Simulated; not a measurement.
# CH6GaN: molecular dynamics, part 2 of 2

Purpose: to follow the molecule's vibrations and see whether its bonds hold. The start is relaxed first. Runs: 100 steps of 1 fs under a Langevin thermostat at 500 K; 100 steps of 0.5 fs under a Langevin thermostat at 200 K; 100 steps of 0.5 fs at constant energy, with velocities drawn for 300 K.

RKS LDA/def2-SVP. Earlier steps stand in the parts before.

## (10) Positions and forces

Extended XYZ, with forces in eV/Å:

```xyz
9
time_fs=6.0 T=94 dE=0.0782
Ga   -0.001    0.034   -0.017    0.800   -0.364    0.410
N    -0.009    0.014    1.805    0.003   -0.005   -0.630
H    -0.870   -0.099    2.349    0.123    0.048    0.042
H     0.843   -0.016    2.370   -0.074    0.022    0.062
H     1.395    0.018   -0.776   -0.156    0.107    0.301
C    -1.665   -0.047   -0.933   -0.833   -0.031   -0.611
H    -2.229   -1.000   -0.813    0.071    0.069    0.406
H    -2.299    0.791   -0.560   -0.108   -0.163   -0.177
H    -1.571    0.025   -2.042    0.174    0.318    0.198
9
time_fs=12.5 T=64 dE=0.1207
Ga   -0.008    0.040   -0.020    0.798   -0.389    0.724
N     0.011    0.017    1.800   -0.220   -0.153   -0.093
H    -0.839   -0.175    2.358    0.366    0.180   -0.290
H     0.854   -0.050    2.382   -0.080    0.054   -0.142
H     1.298   -0.010   -0.865    0.343    0.160    0.188
C    -1.646   -0.070   -0.929   -1.335    0.042    0.010
H    -2.194   -1.028   -0.778    0.123    0.008    0.087
H    -2.324    0.731   -0.569   -0.137    0.033   -0.012
H    -1.532    0.067   -2.009    0.142    0.065   -0.470
9
time_fs=19.0 T=86 dE=0.1021
Ga   -0.012    0.035   -0.021    0.747   -0.132    0.160
N     0.031    0.016    1.782   -0.133   -0.090   -0.226
H    -0.803   -0.210    2.328   -0.085    0.103    0.034
H     0.870   -0.065    2.351    0.274    0.019    0.090
H     1.293    0.022   -0.895    0.166    0.116    0.275
C    -1.668   -0.071   -0.928   -0.875    0.635   -0.362
H    -2.132   -1.054   -0.737   -0.074   -0.285   -0.247
H    -2.407    0.679   -0.559    0.117   -0.051   -0.021
H    -1.515    0.128   -2.018   -0.138   -0.315    0.298
9
time_fs=25.0 T=118 dE=0.0542
Ga   -0.011    0.028   -0.023    0.568    0.178   -0.467
N     0.048    0.016    1.764    0.221   -0.086    0.034
H    -0.793   -0.210    2.292   -0.054    0.038    0.318
H     0.918   -0.066    2.301   -0.179    0.004    0.050
H     1.368    0.108   -0.813   -0.203   -0.002    0.243
C    -1.710   -0.057   -0.920   -0.139   -0.660    0.292
H    -2.075   -1.109   -0.775   -0.017    0.304   -0.153
H    -2.482    0.621   -0.513   -0.048    0.122   -0.026
H    -1.547    0.107   -1.994   -0.149    0.102   -0.292
9
time_fs=31.0 T=121 dE=0.0797
Ga   -0.006    0.021   -0.028   -0.272    0.384   -0.569
N     0.068    0.008    1.749   -0.671   -0.360    0.941
H    -0.772   -0.223    2.322    0.713    0.233   -0.245
H     0.947   -0.066    2.271   -0.143    0.014    0.043
H     1.390    0.217   -0.677    0.174   -0.054   -0.193
C    -1.747   -0.049   -0.908    0.539    0.028   -0.574
H    -2.061   -1.098   -0.859   -0.394   -0.488    0.259
H    -2.541    0.608   -0.495    0.102   -0.052    0.013
H    -1.628    0.112   -2.009   -0.046    0.296    0.325
9
time_fs=37.5 T=149 dE=0.0877
Ga    0.005    0.012   -0.036   -0.402    0.463   -0.118
N     0.078   -0.009    1.761   -0.472   -0.146   -0.123
H    -0.677   -0.219    2.410   -0.341   -0.022    0.064
H     0.960   -0.061    2.247    0.728    0.035    0.273
H     1.455    0.312   -0.566   -0.140   -0.152   -0.220
C    -1.767   -0.046   -0.909    0.019   -0.490   -0.350
H    -2.124   -1.118   -0.925    0.120    0.493    0.113
H    -2.570    0.573   -0.430    0.416   -0.190    0.023
H    -1.708    0.251   -1.988    0.071    0.010    0.337
9
time_fs=44.0 T=97 dE=0.1279
Ga    0.013    0.008   -0.047   -0.541    0.287    0.438
N     0.091   -0.018    1.779    1.467   -0.073   -0.324
H    -0.622   -0.174    2.480   -0.449   -0.120    0.239
H     1.052   -0.057    2.208   -1.032    0.101   -0.381
H     1.475    0.337   -0.542   -0.213   -0.178   -0.200
C    -1.776   -0.043   -0.916    0.929    0.242    0.175
H    -2.204   -1.044   -0.980   -0.040   -0.736   -0.085
H    -2.503    0.535   -0.336   -0.203    0.415    0.416
H    -1.749    0.386   -1.929    0.083    0.063   -0.278
9
time_fs=50.0 T=109 dE=0.1330
Ga    0.015    0.011   -0.056   -1.029   -0.040    0.613
N     0.107   -0.031    1.776   -0.288   -0.037   -0.562
H    -0.601   -0.115    2.519    0.121   -0.043   -0.376
H     1.050   -0.019    2.156    0.248    0.047    0.276
H     1.415    0.299   -0.619    0.363   -0.039   -0.278
C    -1.774   -0.035   -0.918   -0.259    0.256    0.557
H    -2.252   -1.058   -1.023    0.479    0.654    0.007
H    -2.435    0.564   -0.203    0.423   -0.460   -0.655
H    -1.754    0.495   -1.911   -0.057   -0.338    0.418
```

On run 2: Against a set 200 K the second half averages 123 K with a spread of 16 K; 10 meV/atom has gone into potential energy, and a thermostat that acts over some 100 fs has not made it up in 50 fs. The bonding pattern survives the run.

## (11) Run 3

100 steps of 0.5 fs at constant energy, with velocities drawn for 300 K, starting from the last frame of an earlier run, with new velocities.

input.yaml

```yaml
crystal:
  periodic: [false, false, false]
  atoms:
    - { symbol: Ga, position_ang: [0.015072, 0.011015, -0.055658] }
    - { symbol: "N", position_ang: [0.106878, -0.031285, 1.775724] }
    - { symbol: H, position_ang: [-0.601315, -0.115365, 2.519313] }
    - { symbol: H, position_ang: [1.050439, -0.019454, 2.155952] }
    - { symbol: H, position_ang: [1.415433, 0.299198, -0.618914] }
    - { symbol: C, position_ang: [-1.773539, -0.034498, -0.918277] }
    - { symbol: H, position_ang: [-2.252026, -1.058253, -1.022753] }
    - { symbol: H, position_ang: [-2.43542, 0.56434, -0.203267] }
    - { symbol: H, position_ang: [-1.75399, 0.495228, -1.9109] }
basis:
  gaussian: { orbitals: def2-SVP }
hamiltonian:
  xc: lda
md:
  timestep: 0.5
  n_steps: 100
  ensemble: nve
  temperature: 300.0
  initial_velocities: maxwell_boltzmann
  seed: 18787
```

Run with:

```bash
> dft run input.yaml --threads 2 --pin off --max-ram 3072MiB --backend cpu --events-out ev --progress --plain --runs-dir out
```

What it wrote, shortened:

```text
Warning: RAYON_NUM_THREADS=2 ignored (pool sized by the plan → 2); use --threads N
[...]
Functional definition: SPW92
[...]
1033 factors; their error is unknown
[...]
mean field -54888.68260987 eV, -2017.1218810272 hartree, gradient 1.8e-5 eV, S^2 0.000000; 0 other end points of the search recorded, 0 dependent functions left out
[...]
reference -54888.68264576 eV, -2017.1218823464 hartree; 25, 25 occupied and 65, 65 virtual orbitals, 1033 factors
md step     0: t =     0.00 fs  T =   300.0 K  F+E_penalty+E_count = -54888.68260987 eV  E_kin = 0.271446 eV  conserved = -54888.41116387 eV  (26 SCF iters)
[...]
md step    12: t =     6.00 fs  T =   298.1 K  F+E_penalty+E_count = -54888.68080307 eV  E_kin = 0.269701 eV  conserved = -54888.41110191 eV  (28 SCF iters)
[...]
md step    24: t =    12.00 fs  T =   231.9 K  F+E_penalty+E_count = -54888.61963548 eV  E_kin = 0.209862 eV  conserved = -54888.40977326 eV  (28 SCF iters)
[...]
md step    36: t =    18.00 fs  T =   175.1 K  F+E_penalty+E_count = -54888.56845806 eV  E_kin = 0.158434 eV  conserved = -54888.41002432 eV  (29 SCF iters)
[...]
md step    48: t =    24.00 fs  T =   216.8 K  F+E_penalty+E_count = -54888.60613710 eV  E_kin = 0.196129 eV  conserved = -54888.41000807 eV  (27 SCF iters)
md step    49: t =    24.50 fs  T =   206.6 K  F+E_penalty+E_count = -54888.59674473 eV  E_kin = 0.186963 eV  conserved = -54888.40978163 eV  (29 SCF iters)
```

## (12) The log goes on: dynamics from the last frame of an earlier run

Output, continued, shortened:

```text
md step    50: t =    25.00 fs  T =   206.4 K  F+E_penalty+E_count = -54888.59647734 eV  E_kin = 0.186790 eV  conserved = -54888.40968784 eV  (29 SCF iters)
[...]
md step    62: t =    31.00 fs  T =   179.5 K  F+E_penalty+E_count = -54888.57239453 eV  E_kin = 0.162428 eV  conserved = -54888.40996695 eV  (29 SCF iters)
[...]
md step    74: t =    37.00 fs  T =   215.9 K  F+E_penalty+E_count = -54888.60569398 eV  E_kin = 0.195324 eV  conserved = -54888.41036977 eV  (28 SCF iters)
[...]
md step    86: t =    43.00 fs  T =   287.9 K  F+E_penalty+E_count = -54888.67210486 eV  E_kin = 0.260481 eV  conserved = -54888.41162362 eV  (29 SCF iters)
[...]
md step    98: t =    49.00 fs  T =   300.8 K  F+E_penalty+E_count = -54888.68321451 eV  E_kin = 0.272208 eV  conserved = -54888.41100668 eV  (28 SCF iters)
[...]
Total energy: -54888.67617492 eV, -2017.1216445472 hartree
Atom 0 at     0.030344     0.039522    -0.057469 Å, force    -0.739348    -0.450323    -0.156757 eV/Å
Atom 1 at     0.068769    -0.108727     1.747376 Å, force     0.825173    -0.098010    -1.254392 eV/Å
Atom 2 at    -0.681784     0.098920     2.363306 Å, force    -1.112820     0.161656     0.933221 eV/Å
Atom 3 at     0.963114    -0.185752     2.222625 Å, force     0.262409     0.069456     0.250146 eV/Å
Atom 4 at     1.481476    -0.016515    -0.643822 Å, force    -0.080973     0.049480    -0.157455 eV/Å
Atom 5 at    -1.794509    -0.064634    -0.872965 Å, force     0.542195    -0.190097    -0.600915 eV/Å
Atom 6 at    -2.277140    -1.048265    -0.659761 Å, force     0.307590     0.007125     0.024732 eV/Å
Atom 7 at    -2.447577     0.669996    -0.399563 Å, force    -0.348608     0.559890     0.385018 eV/Å
Atom 8 at    -1.891885     0.110721    -1.984099 Å, force     0.344382    -0.109176     0.576401 eV/Å
Dipole moment:    -0.115228     0.077705     0.222178 e Å
```

Run time: 92 s. Hardware: 2 threads of Arm Neoverse V1, shared host; peak memory 0.12 GiB.

## (13) Frames and traces

One step in 8; energies are changes from step 0:

```csv
time (fs),T (K),potential energy change (meV/atom),total energy change (meV/atom)
0.0,300,0.0,0.00
4.0,290,1.1,0.05
8.0,221,8.2,0.22
12.0,232,7.0,0.15
16.0,253,4.7,0.02
20.0,201,10.1,0.08
24.0,217,8.5,0.13
28.0,281,1.9,-0.06
32.0,254,4.6,-0.05
36.0,146,15.7,0.20
40.0,208,9.3,0.15
44.0,268,3.2,0.03
48.0,268,3.2,0.06
50.0,293,0.7,0.00
```

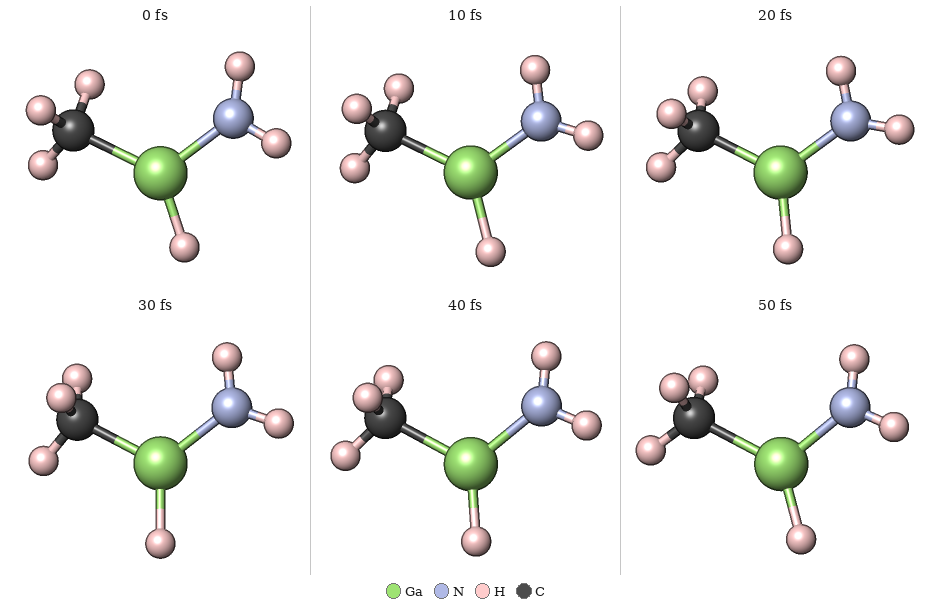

Six frames of the run, seen from a chosen angle. Sticks join atoms within a bonding distance in each frame.

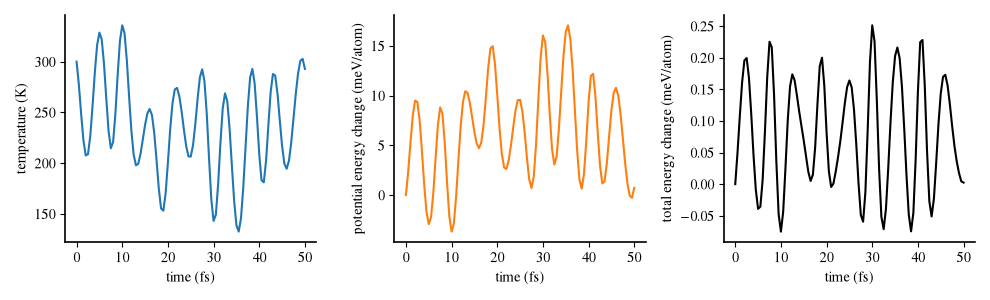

Traces against time; each panel has its own scale.

## (14) Frames from the trajectory

Extended XYZ, with forces in eV/Å:

```xyz
9
time_fs=6.0 T=298 dE=0.0018
Ga    0.009    0.015   -0.049   -0.068   -0.092   -0.506
N     0.120   -0.036    1.733   -0.566   -0.143    1.045
H    -0.717   -0.137    2.355    0.948    0.064   -0.402
H     1.028   -0.039    2.230   -0.540    0.023   -0.096
H     1.441    0.224   -0.651   -0.044   -0.037   -0.184
C    -1.758   -0.042   -0.908    1.228    0.491    0.589
H    -2.232   -1.016   -0.911   -0.114   -0.879   -0.465
H    -2.383    0.541   -0.241   -0.573    0.730    0.422
H    -1.670    0.470   -1.875   -0.272   -0.157   -0.404
9
time_fs=12.5 T=208 dE=0.0845
Ga    0.002    0.019   -0.044    1.254   -0.012   -1.558
N     0.127   -0.044    1.699    0.487    0.028    0.648
H    -0.726   -0.162    2.197   -1.120   -0.132    0.946
H     0.929   -0.050    2.323    0.303    0.025   -0.022
H     1.447    0.131   -0.749   -0.508   -0.009    0.094
C    -1.719   -0.041   -0.878   -1.694    0.577    0.692
H    -2.170   -1.087   -0.928    0.327    0.839    0.132
H    -2.437    0.664   -0.250    0.991   -1.255   -1.068
H    -1.673    0.363   -1.915   -0.040   -0.061    0.136
9
time_fs=19.0 T=153 dE=0.1347
Ga    0.002    0.023   -0.047    0.732   -0.005   -0.828
N     0.124   -0.055    1.701   -0.780   -0.138    1.256
H    -0.774   -0.185    2.183    0.126    0.090    0.164
H     0.884   -0.053    2.376    0.351    0.005   -0.085
H     1.313    0.036   -0.837    0.529    0.072   -0.266
C    -1.705   -0.028   -0.844    1.173   -1.058   -2.043
H    -2.063   -1.055   -0.910   -0.408   -0.728    0.404
H    -2.401    0.599   -0.398   -2.020    1.474    1.364
H    -1.686    0.238   -1.923    0.296    0.287    0.034
9
time_fs=25.0 T=206 dE=0.0861
Ga    0.006    0.027   -0.055    1.119    0.020    0.022
N     0.108   -0.068    1.734   -0.807   -0.116    0.715
H    -0.802   -0.179    2.247    1.001    0.202   -0.327
H     0.920   -0.054    2.366   -0.233   -0.052   -0.251
H     1.302   -0.027   -0.972   -0.113    0.091    0.332
C    -1.702   -0.025   -0.845   -2.612    0.211    0.311
H    -2.046   -1.109   -0.770    0.122    0.697   -0.117
H    -2.583    0.629   -0.385    1.628   -1.074   -0.701
H    -1.619    0.210   -1.926   -0.105    0.021    0.016
9
time_fs=31.0 T=180 dE=0.1102
Ga    0.015    0.030   -0.062    0.128   -0.001    0.808
N     0.084   -0.081    1.773    1.248    0.147   -1.911
H    -0.736   -0.136    2.329   -1.184    0.002    0.831
H     0.944   -0.070    2.314    0.181   -0.054    0.195
H     1.282   -0.060   -1.013   -0.060    0.087    0.414
C    -1.741   -0.024   -0.850    1.621   -0.816   -0.563
H    -2.024   -1.065   -0.656   -0.167   -0.667   -0.402
H    -2.534    0.534   -0.443   -1.411    1.482    0.834
H    -1.583    0.188   -1.921   -0.355   -0.181   -0.207
9
time_fs=37.5 T=256 dE=0.0401
Ga    0.025    0.034   -0.066   -1.220   -0.059    1.343
N     0.069   -0.094    1.786    0.240    0.114   -0.645
H    -0.718   -0.065    2.459    0.270    0.036   -0.555
H     0.967   -0.108    2.287   -0.152   -0.019   -0.059
H     1.278   -0.066   -0.930    0.630    0.026   -0.083
C    -1.771   -0.033   -0.858   -0.235    0.193    0.111
H    -2.044   -1.111   -0.683   -0.181    0.380   -0.106
H    -2.585    0.645   -0.417    0.881   -0.706   -0.444
H    -1.673    0.110   -1.967   -0.234    0.035    0.437
9
time_fs=44.0 T=268 dE=0.0290
Ga    0.029    0.038   -0.062   -0.460   -0.319    0.256
N     0.065   -0.104    1.773   -0.310    0.263    0.163
H    -0.704    0.033    2.479    0.707   -0.170   -1.000
H     0.971   -0.155    2.258   -0.137    0.043   -0.072
H     1.440   -0.054   -0.830   -0.465    0.086    0.362
C    -1.790   -0.049   -0.865    0.053    0.310    0.508
H    -2.148   -1.096   -0.737   -0.136    0.116    0.454
H    -2.518    0.703   -0.424    0.465   -0.705   -0.134
H    -1.832    0.059   -1.953    0.284    0.376   -0.538
9
time_fs=50.0 T=293 dE=0.0065
Ga    0.030    0.040   -0.058   -0.739   -0.450   -0.157
N     0.069   -0.109    1.747    0.825   -0.098   -1.254
H    -0.682    0.099    2.363   -1.113    0.162    0.933
H     0.963   -0.186    2.223    0.262    0.070    0.250
H     1.482   -0.017   -0.644   -0.081    0.050   -0.158
C    -1.794   -0.065   -0.873    0.542   -0.190   -0.601
H    -2.277   -1.048   -0.660    0.308    0.007    0.025
H    -2.448    0.670   -0.400   -0.349    0.560    0.385
H    -1.892    0.111   -1.984    0.344   -0.109    0.576
```

On run 3: The temperature starts at 300 K and averages 230 K in the second half, where it ranges from 132 to 303 K. The total energy strays from its start by at most 0.25 meV/atom, 1.1 % of the mean kinetic energy, which is good for a step of 0.5 fs. The bonding pattern survives the run.

## (15) Outcome

This closing draws on all 2 parts.

```
                                 quantity                                    value
                  relaxation of the start                  7 moves, 0.341 eV lower
                            run 1: length                        100 steps of 1 fs
  run 1: temperature, first and last step                            444 and 390 K
          run 1: temperature, second half            mean 310 K, from 215 to 411 K
     run 1: potential energy, second half  +33 meV/atom from this run's first step
            run 1: bonds formed or broken                                        0
                            run 2: length                      100 steps of 0.5 fs
  run 2: temperature, first and last step                            178 and 109 K
          run 2: temperature, second half             mean 123 K, from 91 to 162 K
     run 2: potential energy, second half  +10 meV/atom from this run's first step
            run 2: bonds formed or broken                                        0
                            run 3: length                      100 steps of 0.5 fs
  run 3: temperature, first and last step                            300 and 293 K
          run 3: temperature, second half            mean 230 K, from 132 to 303 K
     run 3: potential energy, second half   +7 meV/atom from this run's first step
run 3: largest change of the total energy                            0.25 meV/atom
            run 3: bonds formed or broken                                        0
```

What this shows: Mean temperatures of the second halves: 310 K, 123 K, 230 K. No bond formed or broke in any run. 50 fs on 9 atoms is far too short and small for converged averages. The nuclei move classically, without zero-point motion, which matters most for hydrogen.
